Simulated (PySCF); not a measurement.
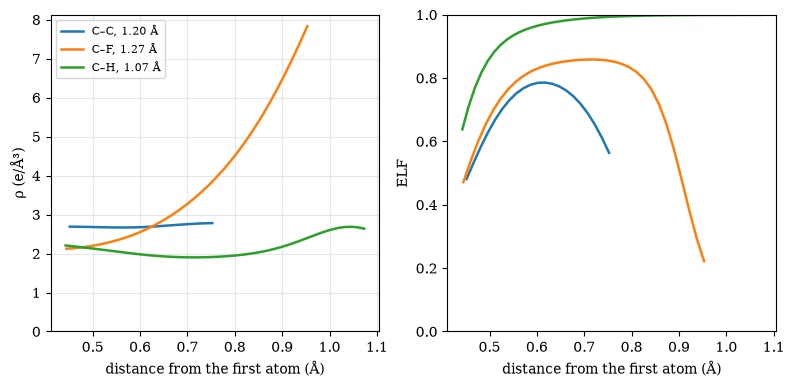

Figure 1: C₂HF (fluoroacetylene). Total electron density and electron localisation function along straight lines between neighbouring atoms. The curves leave out the atomic cores.

Geometry: PBE0-D3(BJ)/def2-SVP.

Method: PySCF 2.14.0, density-fitted response routines, DFT single point, gas phase, functional PBE0.

```xyz
4

C    -0.6211    0.0350   -0.0530
C     0.5359   -0.0258   -0.3798
F     1.7570   -0.0894   -0.7253
H    -1.6520    0.0882    0.2399
```

Q: Compare the contacts.

A: C–C (1.20 Å): ρ is about 2.7 e/Å³ halfway; the ELF peaks at about 0.80 between the atoms (a short, multiple covalent bond).
C–F (1.27 Å): ρ at the midpoint is about 2.8 e/Å³; the ELF peaks at about 0.85 between the atoms: a shared but strongly polarised pair.
C–H (1.07 Å): ρ at the midpoint is about 2.1 e/Å³; the ELF climbs to about 1 towards the hydrogen, as it does in any bond to H; a covalent bond by its length.

Timing: the PySCF run behind this (4 atoms in its input) needed 1.7 s of wall time on one thread of Arm Neoverse V1, with a peak memory of 0.36 GiB. The host was shared, so the time is rough.
